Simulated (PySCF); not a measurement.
```yaml
atoms:
  - { symbol: C, position_ang: [-3.3288, 2.4487, 0.9639] }
  - { symbol: C, position_ang: [-2.7839, 1.4295, 0.6321] }
  - { symbol: Si, position_ang: [-1.9286, -0.1298, 0.1126] }
  - { symbol: C, position_ang: [-3.1883, -1.4435, -0.4305] }
  - { symbol: C, position_ang: [-0.4942, -0.7071, 1.2396] }
  - { symbol: C, position_ang: [0.4954, -0.6196, 0.0640] }
  - { symbol: O, position_ang: [1.6657, 0.0509, 0.4569] }
  - { symbol: C, position_ang: [2.6722, 0.0820, -0.5278] }
  - { symbol: C, position_ang: [3.9221, 0.7063, 0.0717] }
  - { symbol: C, position_ang: [-0.3770, 0.1242, -0.9779] }
  - { symbol: H, position_ang: [-3.8073, 3.3393, 1.2559] }
  - { symbol: H, position_ang: [-2.6986, -2.3575, -0.7522] }
  - { symbol: H, position_ang: [-3.8578, -1.6915, 0.3868] }
  - { symbol: H, position_ang: [-3.7957, -1.0810, -1.2534] }
  - { symbol: H, position_ang: [-0.5343, -1.6863, 1.7086] }
  - { symbol: H, position_ang: [-0.2140, 0.0169, 2.0002] }
  - { symbol: H, position_ang: [0.7575, -1.6227, -0.3103] }
  - { symbol: H, position_ang: [2.3383, 0.6660, -1.3998] }
  - { symbol: H, position_ang: [2.8858, -0.9437, -0.8731] }
  - { symbol: H, position_ang: [3.7084, 1.7203, 0.3977] }
  - { symbol: H, position_ang: [4.7185, 0.7270, -0.6675] }
  - { symbol: H, position_ang: [4.2459, 0.1287, 0.9332] }
  - { symbol: H, position_ang: [-0.0743, 1.1669, -1.0465] }
  - { symbol: H, position_ang: [-0.3387, -0.3042, -1.9766] }
```

Geometry: GFN2-xTB.

Level of theory: PBE0/pcSseg-1, SCF density, gas phase, non-relativistic (PySCF 2.14.0).

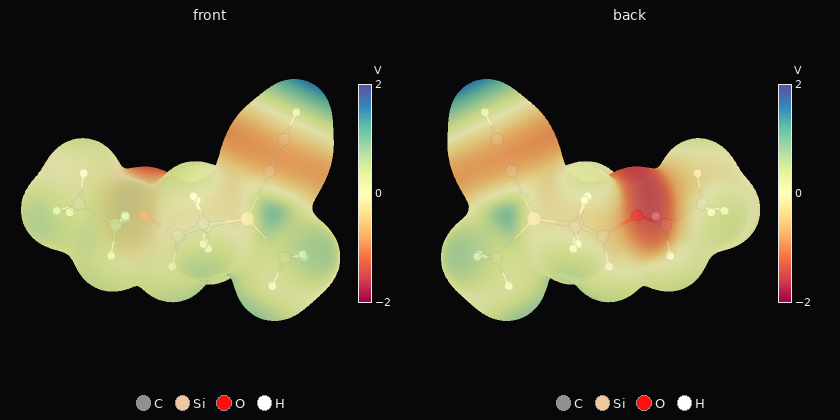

C8H14OSi. The molecular electrostatic potential painted on the density surface at 0.002 e/bohr³, seen from the front and from behind; the colour scale runs from red (negative) to blue (positive).

**Describe the electrostatic potential map.**

The most negative region (about −1.6 V) lies over O7, the most positive (about +1.5 V) over H11. O7 is a likely acceptor of a hydrogen bond.

**How polar is the molecule by this calculation?**

Its dipole moment is 1.32 D.

Run time: the PBE0/pcSseg-1 NMR shielding run behind this (24 atoms in its input) took 4.1 min (wall time) on one thread of Intel Xeon at 2.5 GHz, with a peak memory of 1.2 GiB. The host was shared, so the time is rough.
